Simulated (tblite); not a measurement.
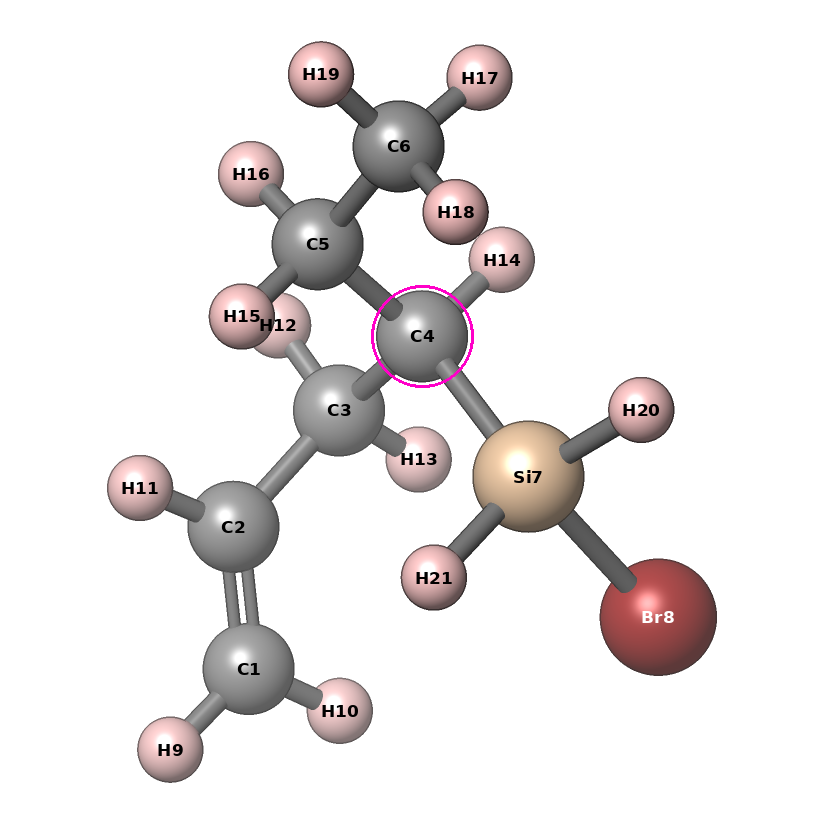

Depth is shown by fading: the farther an atom, the more it takes the colour of the background. Circles mark the stereogenic atoms. The geometry was computed by an optimisation with GFN2-xTB. A GFN2-xTB frequency run at this geometry shows a minimum.

**What are the Cahn–Ingold–Prelog descriptors?**

C4: R (priorities Si7 > C3 > C5 > H14).

**Write the isomeric SMILES.**

C=CC[C@@H](CC)[SiH2]Br

The GFN2-xTB harmonic vibrations run behind this (21 atoms in its input) needed 1.8 s of wall time on one thread of Arm Neoverse N1, with a peak memory of 0.18 GiB. The host was shared with other jobs.
